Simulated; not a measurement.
# interstitial Ti in Si: molecular dynamics, part 2 of 3

Aim: see whether the interstitial stays in its void or moves on. The start is relaxed first. Runs: 100 steps of 2 fs under a Nosé-Hoover thermostat at 1500 K; 240 steps of 2 fs at constant energy, with velocities drawn for 2100 K. The host cell (diamond) has 16 atoms; the extra atom is the last.

DFT PBE, plane waves, PAW, scalar-relativistic, no spin polarisation. The steps go on from the part before.

## Step 7: Frames from the trajectory

Extended XYZ, with forces in eV/Å:

```xyz
17
Lattice="0.000 5.430 5.430 5.430 0.000 5.430 5.430 5.430 0.000" Properties=species:S:1:pos:R:3:forces:R:3 pbc="T T T" time_fs=34.0 T=763 dE=1.5799
Si   -0.109    0.189    0.176    0.508   -0.742   -0.618
Si    1.493    1.444    1.534   -0.788    0.055   -1.079
Si    2.765    2.736    0.071   -0.336   -0.232   -1.560
Si    3.849    4.099    1.497    2.003    0.250   -0.946
Si    2.703    0.124    2.884    0.320   -1.204   -0.197
Si    4.213    1.503    3.891    0.195   -0.984    1.478
Si    5.498    2.795    2.562   -0.569    0.735   -0.270
Si    6.684    4.068    4.052    1.458   -0.276    0.582
Si    0.010    2.722    2.661   -0.221    0.628    0.291
Si    1.414    3.977    4.017   -1.071    0.262    0.420
Si    2.621    5.498    2.717   -0.314    0.406    0.145
Si    4.303    6.662    3.959   -0.140    0.844   -0.066
Si    2.704    2.496    5.312   -0.041    0.803    0.404
Si    3.906    3.967    6.887    0.019   -0.540    0.276
Si    5.392    5.234    5.543    0.282    0.071   -0.209
Si    6.655    6.711    6.742    0.863    0.218   -0.392
Ti    2.855    5.472    5.304   -2.170   -0.294    1.741
17
Lattice="0.000 5.430 5.430 5.430 0.000 5.430 5.430 5.430 0.000" Properties=species:S:1:pos:R:3:forces:R:3 pbc="T T T" time_fs=66.0 T=780 dE=1.8142
Si    0.021    0.119    0.152    0.292    0.044   -0.405
Si    1.355    1.409    1.491    0.880    1.030    0.513
Si    2.949    2.728   -0.311    0.569   -0.718    2.028
Si    3.961    4.317    1.233   -0.794   -1.652    1.399
Si    2.800   -0.042    2.926   -0.065    1.499   -0.222
Si    4.369    1.372    4.083   -0.891    1.369   -1.552
Si    5.552    2.931    2.479   -0.722   -0.640    0.415
Si    6.899    3.984    4.118   -1.968    0.477   -0.774
Si   -0.010    2.926    2.660    0.764   -1.420   -0.220
Si    1.196    4.029    4.172    0.631    0.419   -0.039
Si    2.536    5.614    2.768    0.906   -0.627   -0.290
Si    4.358    6.712    3.950   -0.415   -0.494    0.160
Si    2.682    2.579    5.305    0.466   -0.362   -0.804
Si    3.688    3.754    7.011    0.076    0.492   -0.587
Si    5.347    5.105    5.572    0.033    0.508   -0.249
Si    6.741    6.740    6.609   -1.097    0.156    0.674
Ti    2.655    5.442    5.472    1.336   -0.081   -0.047
17
Lattice="0.000 5.430 5.430 5.430 0.000 5.430 5.430 5.430 0.000" Properties=species:S:1:pos:R:3:forces:R:3 pbc="T T T" time_fs=100.0 T=1033 dE=1.6370
Si    0.037    0.172    0.098   -0.345    0.307    0.405
Si    1.530    1.651    1.506    0.958   -1.182   -0.940
Si    3.058    2.634   -0.130   -1.391    0.109   -0.965
Si    3.984    4.144    1.281   -0.224    1.432    0.183
Si    2.830    0.155    2.880   -1.046   -0.759    0.010
Si    4.346    1.536    3.933   -0.327   -1.308    1.062
Si    5.371    2.888    2.519    1.555    0.231   -0.416
Si    6.764    3.980    4.029    1.229    0.273    0.537
Si    0.077    2.821    2.637   -1.546    0.362    0.475
Si    1.186    4.092    4.161    0.613    0.451   -0.561
Si    2.654    5.559    2.716   -0.723   -0.270   -0.612
Si    4.369    6.580    3.924   -0.298    0.532    0.326
Si    2.714    2.597    5.112   -1.068    0.010    1.168
Si    3.536    3.631    7.076    0.856   -0.048    0.466
Si    5.316    5.129    5.538    0.177   -0.064    0.352
Si    6.597    6.822    6.634    0.980   -0.533   -0.035
Ti    2.699    5.375    5.649    0.600    0.457   -1.456
17
Lattice="0.000 5.430 5.430 5.430 0.000 5.430 5.430 5.430 0.000" Properties=species:S:1:pos:R:3:forces:R:3 pbc="T T T" time_fs=134.0 T=711 dE=2.6426
Si   -0.130    0.416    0.252    1.393   -0.811   -0.006
Si    1.754    1.743    1.523   -2.163   -0.206   -0.045
Si    2.779    2.786   -0.148    2.596   -0.774    0.094
Si    3.989    4.174    1.360    1.016   -0.370   -1.275
Si    2.592    0.156    2.852    1.502   -0.615   -0.205
Si    4.153    1.442    3.982    0.283    0.730   -0.169
Si    5.556    2.880    2.532   -0.894   -0.588    0.733
Si    6.900    4.053    4.062   -1.988    0.419   -0.262
Si   -0.093    2.634    2.707    1.839    0.434   -0.018
Si    1.385    4.169    3.849   -1.654   -0.785    1.679
Si    2.590    5.474    2.533    1.232    0.422    0.723
Si    4.317    6.470    3.894   -0.737    0.234    0.638
Si    2.490    2.570    5.220    1.130    0.814   -0.342
Si    3.581    3.590    7.216   -0.898    0.863   -1.192
Si    5.406    5.130    5.614    0.287   -0.547   -0.170
Si    6.708    6.739    6.664   -0.916    0.490   -0.062
Ti    2.929    5.354    5.535   -2.029    0.289   -0.120
17
Lattice="0.000 5.430 5.430 5.430 0.000 5.430 5.430 5.430 0.000" Properties=species:S:1:pos:R:3:forces:R:3 pbc="T T T" time_fs=166.0 T=1149 dE=2.0071
Si    0.107    0.397    0.281   -1.322   -0.982   -2.158
Si    1.491    1.630    1.455    1.900    0.839    0.009
Si    3.089    2.784   -0.329   -1.826    0.909    0.817
Si    4.301    4.147    1.157   -0.756   -0.373    1.376
Si    2.717    0.001    2.773   -0.517    1.149    0.624
Si    4.031    1.440    4.121    1.142    0.211   -0.454
Si    5.520    2.772    2.671   -1.068   -0.562   -0.173
Si    6.692    4.151    4.077    1.773   -1.109   -0.485
Si   -0.009    2.658    2.821   -0.653    0.357   -0.602
Si    1.150    4.202    3.985    0.582    0.805    0.279
Si    2.761    5.458    2.544   -0.363   -0.809   -0.630
Si    4.162    6.576    3.988    1.804   -0.129   -0.471
Si    2.536    2.730    5.315   -0.691   -0.576   -0.602
Si    3.561    3.701    7.080    2.034   -0.687    0.243
Si    5.489    4.981    5.739   -1.910    0.781    0.542
Si    6.679    6.744    6.667    0.394    0.082    0.687
Ti    2.753    5.385    5.397   -0.522    0.093    0.999
17
Lattice="0.000 5.430 5.430 5.430 0.000 5.430 5.430 5.430 0.000" Properties=species:S:1:pos:R:3:forces:R:3 pbc="T T T" time_fs=200.0 T=876 dE=2.8640
Si   -0.007    0.246   -0.069    0.429    0.056    2.851
Si    1.576    1.740    1.294   -0.475    0.007    0.637
Si    3.007    2.903   -0.240    0.359   -1.154    0.073
Si    4.408    4.023    1.258   -1.033    0.706   -0.734
Si    2.780    0.097    2.812   -0.827   -0.771   -0.426
Si    4.073    1.465    4.203   -2.201    0.404   -0.804
Si    5.293    2.580    2.733    2.182    0.668    0.070
Si    6.774    3.980    4.046   -0.930    1.084    0.171
Si    0.065    2.793    2.751    0.549   -1.904   -0.165
Si    0.988    4.209    4.120    1.708   -0.218   -1.347
Si    2.919    5.274    2.495   -1.068    1.030    1.393
Si    4.423    6.607    4.034   -1.170   -0.248    0.057
Si    2.465    2.769    5.263   -0.211   -0.628    1.109
Si    3.945    3.711    6.947   -2.647    0.627   -0.197
Si    5.200    5.118    5.812    2.654    1.296   -1.970
Si    6.701    6.737    6.835    0.431   -0.868   -0.469
Ti    2.556    5.456    5.426    2.250   -0.088   -0.250
```

Reading of run 1. Against a set 1500 K the second half averages 912 K with a spread of 169 K (in equilibrium 17 atoms would scatter by about 306 K, over a far longer run); 139 meV/atom has gone into potential energy, and a thermostat that acts over some 100 fs has not made it up in 200 fs. The conserved energy strays from its start by at most 0.86 meV/atom, 0.8 % of the mean kinetic energy, so a step of 2 fs is short enough over this time. The farthest move is 0.79 Å against a mean nearest distance of 2.3 Å: a large displacement, and the run is too short to tell whether atoms leave their places. The interstitial Ti17 strays up to 0.28 Å from where this run began and ends 0.18 Å from it (the host's drift taken out), so it has kept its site.

## Step 8: Run 2

240 steps of 2 fs at constant energy, with velocities drawn for 2100 K, starting from the last frame of an earlier run, with new velocities.

The input, input.yaml:

```yaml
crystal:
  lattice:
    - [0.0, 5.43, 5.43]
    - [5.43, 0.0, 5.43]
    - [5.43, 5.43, 0.0]
  atoms:
    - { symbol: Si, position: [0.01692002, -0.02957337, 0.028309] }
    - { symbol: Si, position: [0.13431487, 0.1040595, 0.18616872] }
    - { symbol: Si, position: [-0.03169293, -0.01243846, 0.56627362] }
    - { symbol: Si, position: [0.08035539, 0.15127329, 0.66052705] }
    - { symbol: Si, position: [0.01183255, 0.50601944, 0.00597679] }
    - { symbol: Si, position: [0.14687084, 0.62718048, 0.12290544] }
    - { symbol: Si, position: [0.00183183, 0.50154446, 0.47324431] }
    - { symbol: Si, position: [0.11540356, 0.629801, 0.61765996] }
    - { symbol: Si, position: [0.50451771, 0.00209323, 0.00987804] }
    - { symbol: Si, position: [0.675984, 0.08275479, 0.09923436] }
    - { symbol: Si, position: [0.44660091, 0.0129549, 0.52457286] }
    - { symbol: Si, position: [0.57257933, 0.1703345, 0.64423399] }
    - { symbol: Si, position: [0.51263968, 0.45657666, -0.0025967] }
    - { symbol: Si, position: [0.61811853, 0.66131387, 0.0652963] }
    - { symbol: Si, position: [0.52756939, 0.54280613, 0.41489321] }
    - { symbol: Si, position: [0.63269906, 0.62611968, 0.60802814] }
    - { symbol: Ti, position: [0.76669127, 0.23260621, 0.23815755] }
basis:
  ecutwfc: 420.0
kpoints:
  mp_grid: { grid: [2, 2, 2] }
hamiltonian:
  xc: pbe
  pseudopotentials: { kind: paw, paw: { folder: soft_1 } }
scf:
  occupations: { method: fermi_dirac, width: 0.05 }
  lower_state_search: "off"
md:
  timestep: 2
  n_steps: 240
  ensemble: nve
  temperature: 2100.0
  initial_velocities: maxwell_boltzmann
  seed: 864132
```

The run is started by

```console
> dft run input.yaml --threads 1 --pin off --max-ram 3072MiB --backend cpu --events-out ev --progress --plain --runs-dir out
```

Output (excerpt; [...] marks lines left out):

```text
Warning: md: disabling space-group detection — thermal motion breaks the input geometry's symmetry, so no spatial operation reduces the k-mesh or symmetrises the density; time reversal is kept, so that k and −k are solved as one point where they differ and the mesh holds both, and exact [...]
Warning: RAYON_NUM_THREADS=1 ignored (pool sized by the plan → 1); use --threads N
[...]
Pseudopotentials: kind: paw
Pseudopotential: Si, paw, valence charge 4, recommended cutoff 420 eV (normal), <dir>
Pseudopotential: Ti, paw, valence charge 12, recommended cutoff 420 eV (normal), <dir>
Functional definition: PBE
[...]
md step    22: t =    44.00 fs  T =  1686.9 K  F+E_penalty+E_count = -12666.55665835 eV  E_kin = 3.488774 eV  conserved = -12663.06788457 eV  (4 SCF iters)
[...]
md step    33: t =    66.00 fs  T =  1134.3 K  F+E_penalty+E_count = -12665.40707181 eV  E_kin = 2.345980 eV  conserved = -12663.06109170 eV  (4 SCF iters)
[...]
md step    44: t =    88.00 fs  T =  1568.9 K  F+E_penalty+E_count = -12666.31199925 eV  E_kin = 3.244773 eV  conserved = -12663.06722587 eV  (4 SCF iters)
md step    45: t =    90.00 fs  T =  1490.9 K  F+E_penalty+E_count = -12666.14961813 eV  E_kin = 3.083333 eV  conserved = -12663.06628522 eV  (4 SCF iters)
```

## Step 9: The log goes on: dynamics from the last frame of the run before

The log, continued (excerpt; [...] marks lines left out):

```text
md step    46: t =    92.00 fs  T =  1414.4 K  F+E_penalty+E_count = -12665.99084153 eV  E_kin = 2.925243 eV  conserved = -12663.06559880 eV  (4 SCF iters)
[...]
md step    64: t =   128.00 fs  T =  1227.8 K  F+E_penalty+E_count = -12665.60623879 eV  E_kin = 2.539322 eV  conserved = -12663.06691646 eV  (4 SCF iters)
[...]
  atom   5  Si     1.12616297     0.25921956     1.14864703
  atom   6  Si     0.05355493     0.57798884     0.25892867
  atom   7  Si    -0.71616786    -0.37806274    -1.69266244
  atom   8  Si    -0.67205732     0.73593015     0.03765113
[...]
--- Band table (eV; the first three rows and the last of 8) ---
[...]
--- MD trajectory: 240 steps, t = 0.0 → 480.0 fs ---
  final state: T = 1476.3 K   F+E_penalty+E_count = -12666.12090126 eV   E_kin = 3.053199 eV
  conserved energy: peak-to-peak 1.147e-2 eV (6.744e-4 eV/atom) over 480.0 fs
```

Wall time 20 min (1 thread of Intel Xeon Platinum 8175M at 2.50GHz (Skylake/Cascade Lake), shared host); peak memory 0.72 GiB.

## Step 10: The trajectory

One step in 10; energies are changes from step 0; msd is the mean square displacement from the start, the centre of mass held:

```csv
time (fs),T (K),potential energy change (meV/atom),total energy change (meV/atom),msd Si (Å²),msd Ti (Å²)
0.0,2100,0.0,0.00,0.000,0.000
20.0,1975,15.1,-0.11,0.059,0.037
40.0,1653,54.6,0.16,0.180,0.098
60.0,1285,99.4,0.20,0.292,0.081
80.0,1740,43.6,-0.16,0.373,0.029
100.0,1198,109.9,0.22,0.461,0.051
120.0,1232,105.8,0.11,0.532,0.167
140.0,1139,117.2,0.26,0.583,0.178
160.0,1306,96.7,0.16,0.608,0.084
180.0,1197,110.1,0.19,0.614,0.036
200.0,1266,101.7,0.23,0.632,0.029
220.0,1619,58.6,0.08,0.674,0.028
240.0,1337,93.1,0.26,0.741,0.014
260.0,1331,93.8,0.18,0.788,0.084
280.0,1010,132.9,0.22,0.853,0.178
300.0,838,153.9,0.27,0.948,0.192
320.0,1113,120.3,0.19,1.022,0.166
340.0,1165,114.0,0.22,1.049,0.184
360.0,1211,108.3,0.17,1.097,0.226
380.0,980,136.5,0.24,1.170,0.260
400.0,1181,112.0,0.16,1.206,0.306
420.0,1348,91.6,0.15,1.228,0.303
440.0,1386,87.0,0.12,1.266,0.250
460.0,1252,103.3,0.20,1.287,0.258
480.0,1476,76.0,0.10,1.334,0.367
```

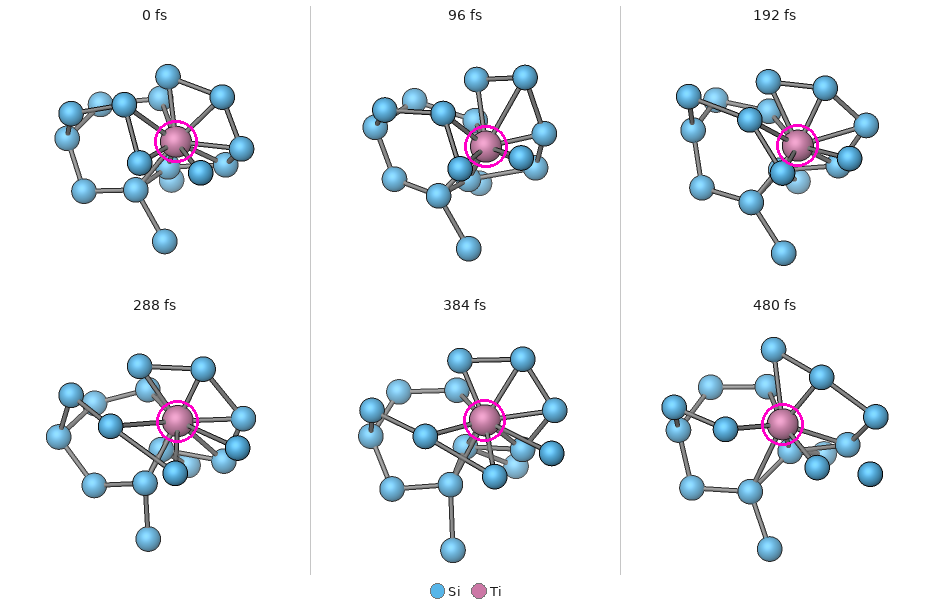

The system at six times, viewed slightly off an axis. Each atom of the cell is drawn once, at one copy chosen for all pictures, so bonds across the cell's faces may be missing. Atoms are followed across the cell's faces. Sticks are the contacts of the first frame, kept unless stretched by 40 %.

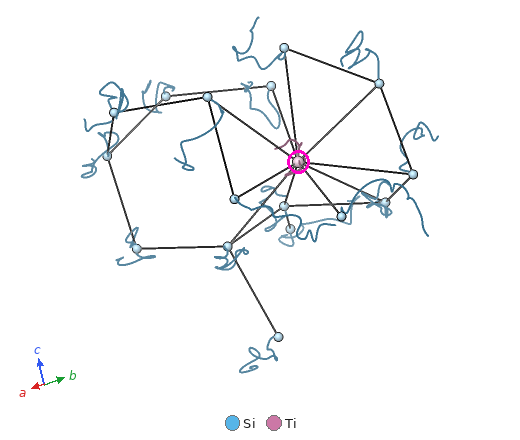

The track of every atom over the whole run, drawn from its starting place (pale balls).

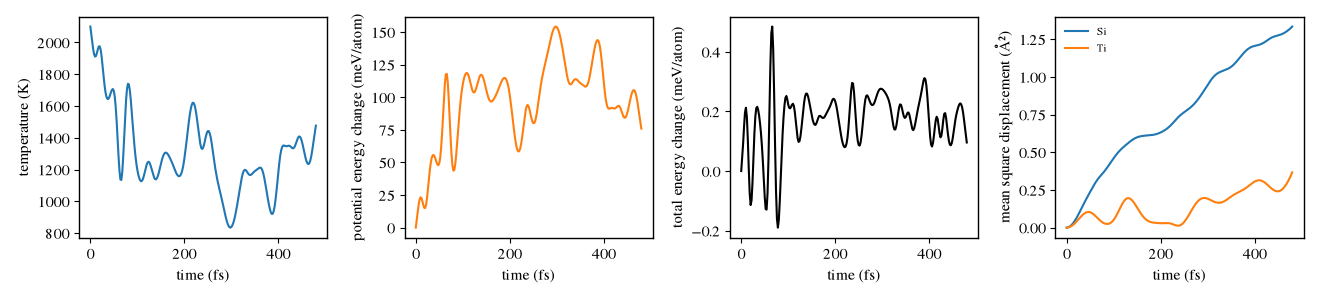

Traces against time; each panel has its own scale.

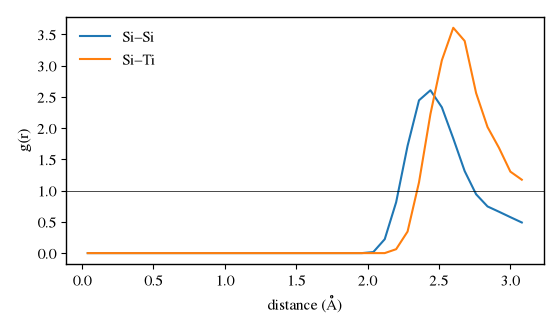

Pair distribution functions over the second half of the run, in bins of 0.08 Å, lightly smoothed, out to 3.1 Å.

First peaks of g(r) (not always the tallest), and, where a minimum follows, the mean number of second-named atoms round a first-named one up to the next minimum:

```csv
pair,peak (Å),height,minimum (Å),neighbours
Si–Si,2.44,2.6,-,-
Si–Ti,2.60,3.6,-,-
```

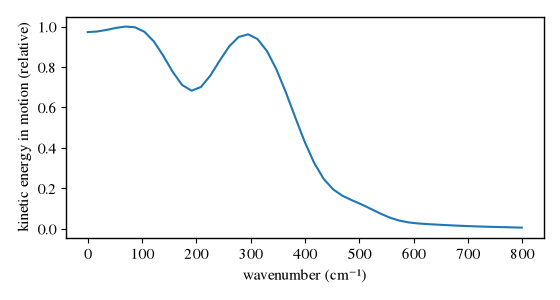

Power spectrum of the mass-weighted velocities; a run of 480 fs resolves no finer than about 140 cm⁻¹.

Maxima of the velocity power spectrum (cm⁻¹, relative height; resolution about 140 cm⁻¹): 300 (96).

(Part 2 of 3 ends here.)
